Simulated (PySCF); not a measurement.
## Atomic calculation, with input and output: Cr

System: Cr, configuration 1s2 2s2 2p6 3s2 3p6 3d4 4s1 5s1, multiplicity 7.
Method: unrestricted PW91, aug-cc-pwCVTZ, non-relativistic, point nucleus (PySCF).

**Input**
```python
from pyscf import gto, scf, dft, mp, cc
import basis_set_exchange as bse
mol = gto.M(atom="Cr 0 0 0", charge=0, spin=6, symmetry="D2h",
            basis=gto.basis.parse(bse.get_basis("aug-cc-pwCVTZ", elements=["Cr"], fmt="nwchem")))
mf = dft.UKS(mol, xc="PW91,PW91")
mf.irrep_nelec = {'Ag': (6, 3), 'B1g': (1, 0), 'B2g': (1, 0), 'B3g': (1, 0), 'B1u': (2, 2), 'B2u': (2, 2), 'B3u': (2, 2)}
mf.kernel()
```

The script is an equivalent of what the driver set up; the driver started from orbitals of its own, so the log can be shorter than this script's would be, and it computed the properties (radii, ⟨L²⟩, response) afterwards. It held the occupations shell by shell, which the script's counts by irreducible representation don't always enforce.

Hardware: 1 CPU thread, shared host.

**The program's output (extracts)**
```
damping factor = 0
level_shift factor = 0
DIIS = <class 'pyscf.scf.diis.CDIIS'>
diis_start_cycle = 1
diis_space = 10
diis_damp = 0
SCF conv_tol = 1e-09
SCF conv_tol_grad = None
number electrons alpha = 15  beta = 9
XC functionals = PW91,PW91
    J. P. Perdew. In P. Ziesche and H. Eschrig, editors, Proceedings of the 75. WE-Heraeus-Seminar and 21st Annual International Symposium on Electronic Structure of Solids, 11. Berlin, 1991. Akademie Verlag.
    J. P. Perdew, J. A. Chevary, S. H. Vosko, K. A. Jackson, M. R. Pederson, D. J. Singh, and C. Fiolhais.,  Phys. Rev. B 46, 6671 (1992)
    J. P. Perdew, J. A. Chevary, S. H. Vosko, K. A. Jackson, M. R. Pederson, D. J. Singh, and C. Fiolhais.,  Phys. Rev. B 48, 4978 (1993)
    J. P. Perdew. In P. Ziesche and H. Eschrig, editors, Proceedings of the 75. WE-Heraeus-Seminar and 21st Annual International Symposium on Electronic Structure of Solids, 11. Berlin, 1991. Akademie Verlag.
    J. P. Perdew, J. A. Chevary, S. H. Vosko, K. A. Jackson, M. R. Pederson, D. J. Singh, and C. Fiolhais.,  Phys. Rev. B 46, 6671 (1992)
    J. P. Perdew, J. A. Chevary, S. H. Vosko, K. A. Jackson, M. R. Pederson, D. J. Singh, and C. Fiolhais.,  Phys. Rev. B 48, 4978 (1993)
cycle= 1 E= -1044.28340871863  delta_E= -0.02  |g|= 0.0427  |ddm|=  1.2
cycle= 2 E= -1044.28324258003  delta_E= 0.000166  |g|= 0.0579  |ddm|= 0.313
cycle= 3 E= -1044.28395646507  delta_E= -0.000714  |g|= 0.00357  |ddm|= 0.126
cycle= 4 E= -1044.28395988073  delta_E= -3.42e-06  |g|= 0.000432  |ddm|= 0.0329
cycle= 5 E= -1044.28396083452  delta_E= -9.54e-07  |g|= 0.000121  |ddm|= 0.0144
cycle= 6 E= -1044.28396143719  delta_E= -6.03e-07  |g|= 7.53e-05  |ddm|= 0.00882
cycle= 7 E= -1044.28396184343  delta_E= -4.06e-07  |g|= 1.5e-05  |ddm|= 0.0118
cycle= 8 E= -1044.28396185139  delta_E= -7.96e-09  |g|= 2.72e-06  |ddm|= 0.00201
cycle= 9 E= -1044.28396185141  delta_E= -2.43e-11  |g|= 2.09e-07  |ddm|= 0.000185
converged SCF energy = -1044.28396185141  <S^2> = 12.000246  2S+1 = 7.0000701
```

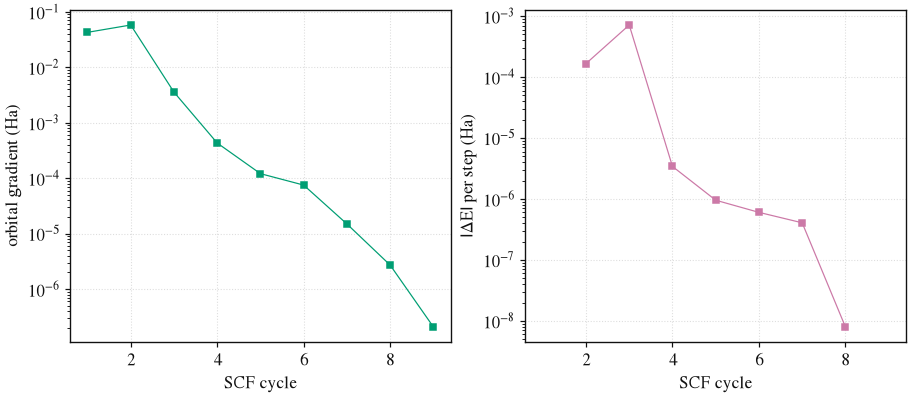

*Convergence: orbital gradient and change of the energy from step to step (the smallest changes aren't drawn) against the SCF cycle.*

The residual falls almost steadily, with no more than small rises or pauses. It goes from 0.043 to 2.1×10⁻⁷ in 9 steps.

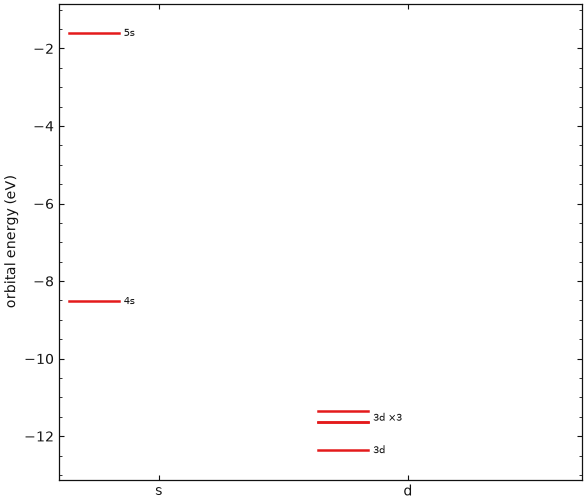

*Orbital energies of the mean field, from the top down to −12.4 eV, by angular momentum, α spin at the left of each column and β at the right; ×n counts the orbitals under one label. Empty levels that the record names by l alone aren't drawn.*

The highest filled orbital is 5s α at −1.61 eV, the lowest empty one d α at −11.5 eV.

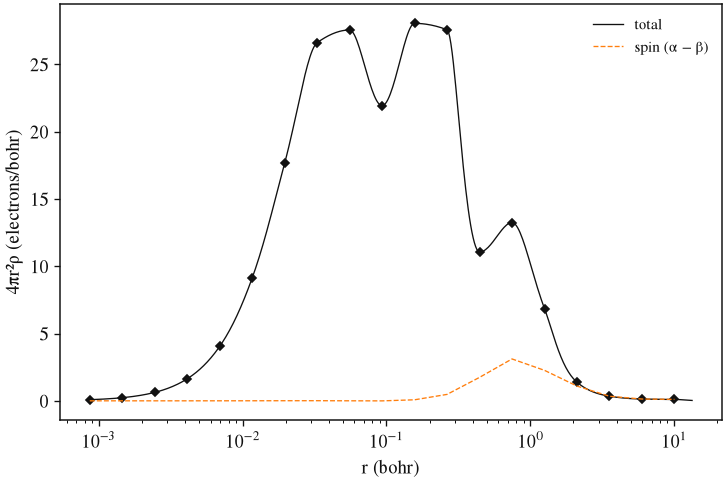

*Spherically averaged radial density 4πr²ρ of the mean field and its spin part; markers are the stored points, which are sparse, and the line is a monotone interpolation between them.*

The largest stored value is 28.0 electrons/bohr at r = 0.16 bohr. Root-mean-square radii of the shells: 2s 0.322, 3s 0.973, 3p 1.04, 3d 1.44, 4s 3.14, 5s 8.90 bohr.

**Summary**

| quantity | value |
| --- | --- |
| outcome | converged |
| total energy | −1044.2840 hartree |
| kinetic energy | 1043.2153 hartree |
| ⟨S²⟩ | 12.000 |
| ⟨L²⟩ | 6.02 |
| SCF iterations | 9 |
| CPU time | 59 s (integrals apart) |

**Notes**

The driver held the occupations shell by shell, and empty d and p levels lie below the filled 5s. The script shown fixes the counts by irreducible representation only, so by itself it can fall to another configuration. This is not the ground configuration of the species. Caveats: unstable response matrix: no polarizability.
